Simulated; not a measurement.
**CH4Cl2Ga: geometry relaxation**

- system: CH4Cl2Ga, multiplicity 2
- method: UKS PBE0-D4/def2-SVP

The input holds or restrains some coordinates. It belongs to a series of runs on one base structure; here: pulled along the bonds that form and break, towards end B. Figures and captions count atoms from 1; the log counts them from 0 in places.

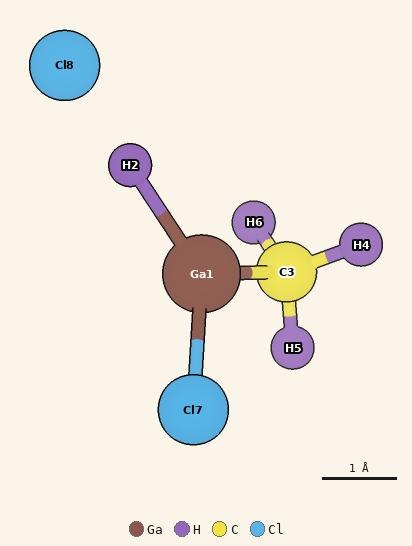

The input geometry (ball-and-stick view, seen at a tilt; atoms are numbered from 1 in the order of the input). Sticks mark near contacts. Bond lengths as drawn: Cl–Ga 2.24 Å, C–Ga 1.98 Å, C–H 1.11 Å and Ga–H 1.82 Å.

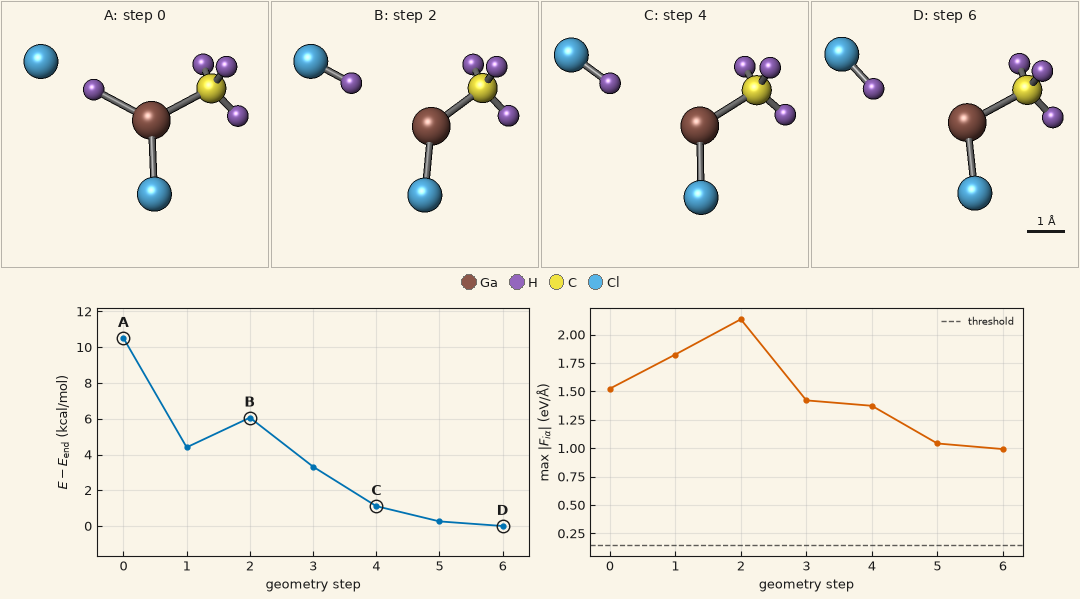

Frames of the restrained relaxation (ball-and-stick view, seen at a tilt) above the curves, on which the letters mark them (the first geometry is step 0 here and step 1 in the log).

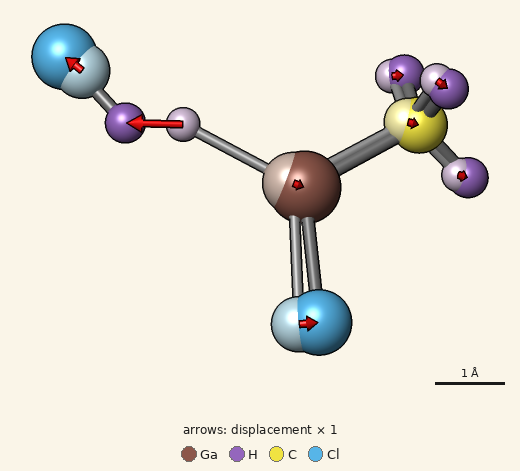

Start (faint) and end (solid) with the displacements as red arrows, at true length (ball-and-stick view, seen at a tilt). The two geometries are laid on each other by the best rigid fit. The atom that moves furthest after the best rigid fit is H2 (0.84 Å). Largest moves by element: H 0.84 Å, Cl 0.33 Å, Ga 0.18 Å, C 0.17 Å. Among the contacts that change: Ga1–H2 1.820 → 2.767 Å, H2–Cl8 1.670 → 1.335 Å, Ga1–Cl7 2.240 → 2.184 Å, Ga1–C3 1.980 → 1.993 Å. Among the angles that change: C3–Ga1–Cl7 120.0° → 117.3°, Ga1–C3–H4 109.5° → 107.1°. Over 6 geometry steps the energy falls by 10.5 kcal/mol. The largest force component goes from 1.5 to 0.99 eV/Å. (Atoms are counted from 1 in the order of the input.)

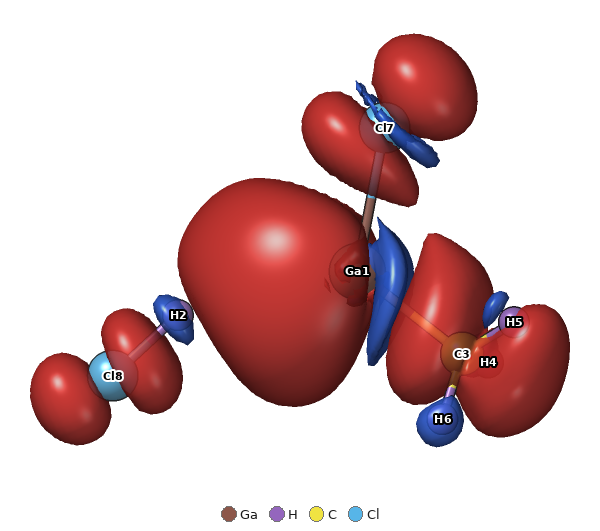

Isosurfaces of the spin density (α minus β) at +0.004 (red) and −0.004 e/Å³ (blue), seen face on. The unpaired spin (1 electron) lies mostly on Ga1 (about 0.6), C3 (about 0.2) and Cl7 (about 0.1), in electrons by Hirshfeld's partition.

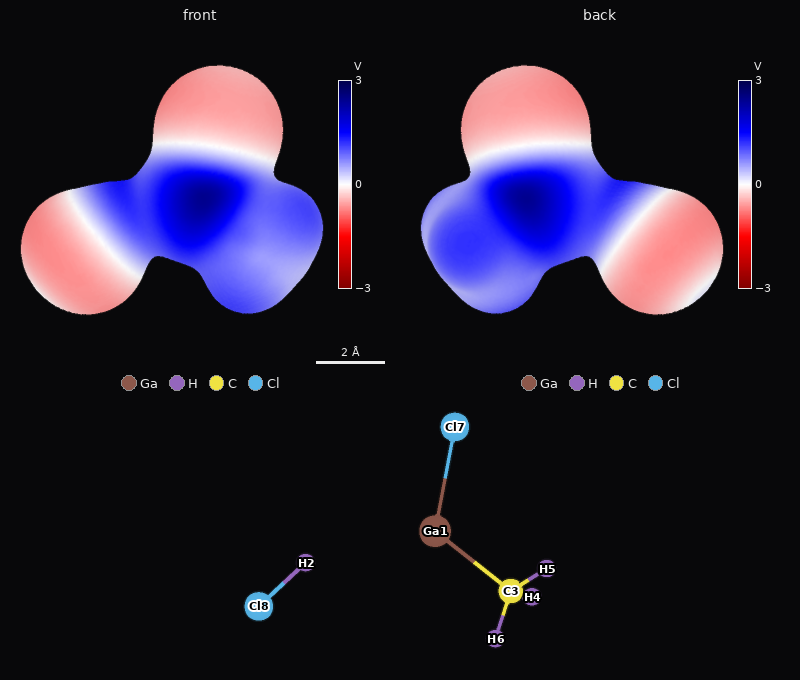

The electrostatic potential painted on the density surface at 0.002 e/bohr³, seen face on and from behind; red is negative and blue positive. The bare structure is drawn below in the same view. A positive charge is drawn to the negative regions and a negative charge to the positive ones.

The input that produced these results follows, with the program's output.

Input
```yaml
crystal:
  periodic: [false, false, false]
  atoms:
    - { symbol: Ga, position_ang: [0.0, 0.0, 0.0] }
    - { symbol: H, position_ang: [0.0, 0.0, 1.82] }
    - { symbol: C, position_ang: [1.7147, 0.0, -0.99] }
    - { symbol: H, position_ang: [2.0443, -1.0462, -1.1602] }
    - { symbol: H, position_ang: [1.5782, 0.508, -1.9674] }
    - { symbol: H, position_ang: [2.4842, 0.5381, -0.3982] }
    - { symbol: Cl, position_ang: [-1.9398, 0.0, -1.12] }
    - { symbol: Cl, position_ang: [0.0, 0.0, 3.49] }
magnetization:
  spin_polarized: true
  initial_magnetization: 1
basis:
  gaussian: { orbitals: def2-SVP }
hamiltonian:
  xc: pbe0
  dispersion: d4
relax:
  f_tol: 0.15
  max_steps: 25
  restrain:
    - { distance: [1, 7], at: 1.37, k: 30.0 }
    - { distance: [0, 1], at: 2.77, k: 30.0 }
output:
  orbitals: {}
```

Run as:
```bash
dft run input.yaml --threads 4 --pin off --max-ram 5120MiB --backend cpu --events-out ev --progress --plain --runs-dir out
```

Log
```
The last accepted step is kept in [file] (removed where the run ends without a failure and the disk answers)
Engine: dft, aarch64-unknown-linux-gnu
Functional definition: PBE0
  parameter a = 0.25
  parameter kappa = 0.804
  parameter beta = 0.06672455060314922
  exchange = (1 - a)*pbe_x(kappa = kappa, mu = beta*pi^2/3) + a*exact_x
  correlation = pbe_c(beta = beta)
1056 factors; integrals over basis functions are off by at most 4.0e-4 eV
mean field evaluation 1: about -78488.8502 eV, gradient 3.3e1 eV
mean field evaluation 2: about -78484.6932 eV, gradient 4.3e1 eV
mean field evaluation 4: about -78494.0819 eV, gradient 1.3e0 eV
mean field evaluation 8: about -78494.0983 eV, gradient 8.1e-2 eV
mean field evaluation 16: about -78494.0984 eV, gradient 7.7e-5 eV
mean field -78494.09835669 eV, -2884.6049093975 hartree, gradient 3.9e-5 eV, S^2 0.757162; 0 other end points of the search recorded, 0 dependent functions left out
the calculation of the forces begins
reference -78494.09838515 eV, -2884.6049104436 hartree; 38, 37 occupied and 64, 65 virtual orbitals, 1056 factors
relax step   1: F+E_penalty+E_count = -78494.23416280 eV  Δ(F+E_penalty+E_count) = +0.000e0 eV  max|allowed force component| = 1.524e0 eV/Å  E_restraint = 14.88750000 eV  max|allowed force component, restraints' pulls added| = 3.854e1 eV/Å  Δτ_max = 0.0000 Å  (32 SCF iters, accepted)
  distance H 1 - Cl 7 = 1.6700 Å
  distance Ga 0 - H 1 = 1.8200 Å
these checks for a lower state are left out or cut short: starts, cluster_reference, orbital_swaps, neighbouring_geometries, increment
1056 factors; integrals over basis functions are off by at most 8.3e-4 eV
mean field -78494.36433366 eV, -2884.6146838710 hartree, gradient 8.5e-5 eV, S^2 0.753680; 0 other end points of the search recorded, 0 dependent functions left out
the calculation of the forces begins
reference -78494.36436254 eV, -2884.6146849321 hartree; 38, 37 occupied and 64, 65 virtual orbitals, 1056 factors
relax step   2: F+E_penalty+E_count = -78494.49918839 eV  Δ(F+E_penalty+E_count) = -2.650e-1 eV  max|allowed force component| = 1.825e0 eV/Å  E_restraint = 5.36581237 eV  max|allowed force component, restraints' pulls added| = 2.192e1 eV/Å  Δτ_max = 0.1949 Å  (32 SCF iters, accepted)
  distance H 1 - Cl 7 = 1.4550 Å
  distance Ga 0 - H 1 = 2.1780 Å
these checks for a lower state are left out or cut short: starts, cluster_reference, orbital_swaps, neighbouring_geometries, increment
1058 factors; integrals over basis functions are off by at most 3.9e-4 eV
mean field -78494.29599093 eV, -2884.6121723220 hartree, gradient 2.7e-5 eV, S^2 0.752650; 0 other end points of the search recorded, 0 dependent functions left out
the calculation of the forces begins
reference -78494.29602048 eV, -2884.6121734079 hartree; 38, 37 occupied and 64, 65 virtual orbitals, 1058 factors
relax step   3: F+E_penalty+E_count = -78494.42721929 eV  Δ(F+E_penalty+E_count) = +7.197e-2 eV  max|allowed force component| = 2.135e0 eV/Å  E_restraint = 0.94553768 eV  max|allowed force component, restraints' pulls added| = 4.961e0 eV/Å  Δτ_max = 0.1946 Å  (32 SCF iters, accepted)
  distance H 1 - Cl 7 = 1.2858 Å
  distance Ga 0 - H 1 = 2.5335 Å
these checks for a lower state are left out or cut short: starts, cluster_reference, orbital_swaps, neighbouring_geometries, increment
1056 factors; integrals over basis functions are off by at most 1.3e-3 eV
mean field evaluation 32: about -78494.3622 eV, gradient 4.2e0 eV
mean field -78494.42145783 eV, -2884.6167831454 hartree, gradient 9.8e-6 eV, S^2 0.752834; 0 other end points of the search recorded, 0 dependent functions left out
the calculation of the forces begins
reference -78494.42148770 eV, -2884.6167842432 hartree; 38, 37 occupied and 64, 65 virtual orbitals, 1056 factors
relax step   4: F+E_penalty+E_count = -78494.54615004 eV  Δ(F+E_penalty+E_count) = -1.189e-1 eV  max|allowed force component| = 1.421e0 eV/Å  E_restraint = 0.05205918 eV  max|allowed force component, restraints' pulls added| = 7.296e-1 eV/Å  Δτ_max = 0.1947 Å  (32 SCF iters, accepted)
  distance H 1 - Cl 7 = 1.3298 Å
  distance Ga 0 - H 1 = 2.7269 Å
these checks for a lower state are left out or cut short: starts, cluster_reference, orbital_swaps, neighbouring_geometries, increment
1056 factors; integrals over basis functions are off by at most 1.2e-3 eV
mean field -78494.51876025 eV, -2884.6203589435 hartree, gradient 8.7e-6 eV, S^2 0.753163; 0 other end points of the search recorded, 0 dependent functions left out
the calculation of the forces begins
reference -78494.51879027 eV, -2884.6203600467 hartree; 38, 37 occupied and 64, 65 virtual orbitals, 1056 factors
relax step   5: F+E_penalty+E_count = -78494.64188161 eV  Δ(F+E_penalty+E_count) = -9.573e-2 eV  max|allowed force component| = 1.374e0 eV/Å  E_restraint = 0.00559430 eV  max|allowed force component, restraints' pulls added| = 8.223e-1 eV/Å  Δτ_max = 0.1916 Å  (33 SCF iters, accepted)
  distance H 1 - Cl 7 = 1.3513 Å
  distance Ga 0 - H 1 = 2.7654 Å
these checks for a lower state are left out or cut short: starts, cluster_reference, orbital_swaps, neighbouring_geometries, increment
1056 factors; integrals over basis functions are off by at most 1.3e-3 eV
mean field -78494.55422281 eV, -2884.6216621683 hartree, gradient 2.1e-5 eV, S^2 0.753492; 0 other end points of the search recorded, 0 dependent functions left out
the calculation of the forces begins
reference -78494.55425291 eV, -2884.6216632745 hartree; 38, 37 occupied and 64, 65 virtual orbitals, 1056 factors
relax step   6: F+E_penalty+E_count = -78494.67889431 eV  Δ(F+E_penalty+E_count) = -3.701e-2 eV  max|allowed force component| = 1.042e0 eV/Å  E_restraint = 0.01649614 eV  max|allowed force component, restraints' pulls added| = 3.272e-1 eV/Å  Δτ_max = 0.2000 Å  (32 SCF iters, accepted)
  distance H 1 - Cl 7 = 1.3368 Å
  distance Ga 0 - H 1 = 2.7692 Å
these checks for a lower state are left out or cut short: starts, cluster_reference, orbital_swaps, neighbouring_geometries, increment
1056 factors; integrals over basis functions are off by at most 1.3e-3 eV
mean field -78494.56444663 eV, -2884.6220378868 hartree, gradient 2.5e-5 eV, S^2 0.753533; 0 other end points of the search recorded, 0 dependent functions left out
the calculation of the forces begins
reference -78494.56447678 eV, -2884.6220389948 hartree; 38, 37 occupied and 64, 65 virtual orbitals, 1056 factors
relax step   7: F+E_penalty+E_count = -78494.69007370 eV  Δ(F+E_penalty+E_count) = -1.118e-2 eV  max|allowed force component| = 9.925e-1 eV/Å  E_restraint = 0.01890661 eV  max|allowed force component, restraints' pulls added| = 7.013e-2 eV/Å  Δτ_max = 0.1031 Å  (32 SCF iters, accepted)
  distance H 1 - Cl 7 = 1.3347 Å
  distance Ga 0 - H 1 = 2.7666 Å
1056 factors; integrals over basis functions are off by at most 1.3e-3 eV
mean field evaluation 64: about -78494.4892 eV, gradient 3.4e0 eV
mean field -78494.56444663 eV, -2884.6220378868 hartree, gradient 2.5e-5 eV, S^2 0.753533; 1 other end points of the search recorded, 0 dependent functions left out
the calculation of the forces begins
reference -78494.56447678 eV, -2884.6220389948 hartree; 38, 37 occupied and 64, 65 virtual orbitals, 1056 factors
Total energy: -78494.69010386 eV, -2884.6266557048 hartree
Atom 0 at     0.030012     0.017119    -0.168363 Å, force    -0.045685     0.009819     0.030685 eV/Å
Atom 1 at    -0.380524     0.035088     2.567551 Å, force     0.381027    -0.024686     0.899800 eV/Å
Atom 2 at     1.759001     0.017747    -1.158930 Å, force    -0.053391    -0.031558    -0.005543 eV/Å
Atom 3 at     2.011343    -1.032731    -1.370243 Å, force    -0.002314    -0.016501    -0.014401 eV/Å
Atom 4 at     1.622626     0.562928    -2.105178 Å, force    -0.012187    -0.004281     0.029123 eV/Å
Atom 5 at     2.555380     0.468034    -0.555938 Å, force     0.054608     0.043515     0.032700 eV/Å
Atom 6 at    -1.803835    -0.070547    -1.351691 Å, force     0.036691    -0.001065     0.020121 eV/Å
Atom 7 at     0.087595     0.002261     3.816992 Å, force    -0.358751     0.024757    -0.992485 eV/Å
Dipole moment:     0.432518     0.018211    -0.280111 e Å
```

Trajectory as extended XYZ (Å, eV, eV/Å), 7 frames, from step=1 to step=7
```
8
Properties=species:S:1:pos:R:3:forces:R:3 step=1 energy=-78494.23416
Ga    0.0000    0.0000    0.0000   -0.6305  -0.0246  -0.2800
H     0.0000    0.0000    1.8200   -0.1850  -0.0022   1.0408
C     1.7147    0.0000   -0.9900    0.1966   0.1650  -0.1053
H     2.0443   -1.0462   -1.1602   -0.1273   0.2821   0.0860
H     1.5782    0.5080   -1.9674   -0.0243  -0.1903   0.2879
H     2.4842    0.5381   -0.3982   -0.2382  -0.2290  -0.1562
Cl   -1.9398    0.0000   -1.1200    0.9720  -0.0011   0.6510
Cl    0.0000    0.0000    3.4900    0.0368   0.0000  -1.5242
8
Properties=species:S:1:pos:R:3:forces:R:3 step=2 energy=-78494.49919
Ga   -0.0068   -0.0002   -0.1631   -0.5678  -0.0231   1.0728
H    -0.0022    0.0000    2.0149   -0.1178  -0.0006   1.6071
C     1.7249    0.0011   -0.9990    0.6127   0.1014  -0.5715
H     2.0440   -1.0450   -1.1601   -0.0169   0.1708  -0.0143
H     1.5795    0.5072   -1.9678    0.2293  -0.0924  -0.0461
H     2.4826    0.5369   -0.3984   -0.2264  -0.1510  -0.0749
Cl   -1.9409    0.0000   -1.1223    0.0436  -0.0050  -0.1484
Cl    0.0004    0.0000    3.4700    0.0432  -0.0001  -1.8248
8
Properties=species:S:1:pos:R:3:forces:R:3 step=3 energy=-78494.42722
Ga   -0.0201   -0.0009   -0.3238   -0.2599  -0.0165   2.1350
H    -0.0014    0.0001    2.2096   -0.0875  -0.0001  -0.7837
C     1.7418    0.0023   -1.0198    0.7308   0.0352  -0.7964
H     2.0477   -1.0444   -1.1642    0.1073   0.0351  -0.1319
H     1.5938    0.5077   -1.9797    0.5033   0.0152  -0.4014
H     2.4778    0.5353   -0.3985   -0.2146  -0.0590   0.0047
Cl   -1.9595   -0.0003   -1.1446   -0.8229  -0.0098  -0.7806
Cl    0.0015    0.0000    3.4954    0.0435  -0.0001   0.7542
8
Properties=species:S:1:pos:R:3:forces:R:3 step=4 energy=-78494.54615
Ga   -0.0451   -0.0016   -0.3664   -0.3269  -0.0169   1.4211
H    -0.0178    0.0005    2.3604   -0.0555  -0.0032   0.6440
C     1.7477    0.0056   -1.0839    0.3475   0.0904  -0.5505
H     2.0659   -1.0402   -1.2041    0.0605  -0.0064  -0.1018
H     1.6771    0.5098   -2.0575    0.3181  -0.0363  -0.1507
H     2.4468    0.5288   -0.4134   -0.1465  -0.0264  -0.0441
Cl   -2.0001   -0.0029   -1.2510   -0.2159  -0.0024  -0.4494
Cl    0.0072    0.0000    3.6900    0.0187   0.0014  -0.7686
8
Properties=species:S:1:pos:R:3:forces:R:3 step=5 energy=-78494.64188
Ga   -0.0305   -0.0014   -0.2811   -0.1509  -0.0107   0.3833
H    -0.1667   -0.0046    2.4809    0.1892   0.0034   1.2386
C     1.7437    0.0093   -1.1488    0.1156   0.0530  -0.0986
H     2.0718   -1.0348   -1.2648   -0.0072  -0.0198  -0.0192
H     1.7157    0.5062   -2.1302   -0.0426  -0.0203   0.0173
H     2.4403    0.5273   -0.4747    0.0398  -0.0023  -0.0412
Cl   -1.9388   -0.0038   -1.3223    0.0522   0.0019  -0.1067
Cl    0.0462    0.0017    3.8153   -0.1961  -0.0051  -1.3735
8
Properties=species:S:1:pos:R:3:forces:R:3 step=6 energy=-78494.67889
Ga    0.0307    0.0185   -0.2012    0.0507  -0.0046   0.1724
H    -0.3573   -0.0137    2.5405    0.3501   0.0284   0.9414
C     1.7771    0.0154   -1.1694   -0.3272  -0.0618  -0.1561
H     2.0519   -1.0367   -1.3381    0.0508  -0.0155   0.0378
H     1.6571    0.5197   -2.1411    0.0070   0.0192   0.0671
H     2.5295    0.5106   -0.5515    0.1812   0.0592   0.0590
Cl   -1.8616   -0.0287   -1.2772    0.0129  -0.0006  -0.0797
Cl    0.0542    0.0148    3.8121   -0.3255  -0.0243  -1.0419
8
Properties=species:S:1:pos:R:3:forces:R:3 step=7 energy=-78494.69007
Ga    0.0300    0.0171   -0.1684   -0.0457   0.0098   0.0307
H    -0.3805    0.0351    2.5676    0.3810  -0.0247   0.8998
C     1.7590    0.0177   -1.1589   -0.0534  -0.0316  -0.0055
H     2.0113   -1.0327   -1.3702   -0.0023  -0.0165  -0.0144
H     1.6226    0.5629   -2.1052   -0.0122  -0.0043   0.0291
H     2.5554    0.4680   -0.5559    0.0546   0.0435   0.0327
Cl   -1.8038   -0.0705   -1.3517    0.0367  -0.0011   0.0201
Cl    0.0876    0.0023    3.8170   -0.3588   0.0248  -0.9925
```

Summary

```csv
quantity,value
outcome,converged under the restraints of the input
total energy,−78494.6901 eV
mean-field energy,−78494.5645 eV
⟨S²⟩,0.754
"largest force (length of the vector) at the end, held atoms and coordinates included",1.056 eV/Å
hardware,"4 threads of Arm Neoverse V1, 24 GiB of memory available, shared host"
wall time,20 s (CPU time 74 s)
peak memory,0.35 GiB
```
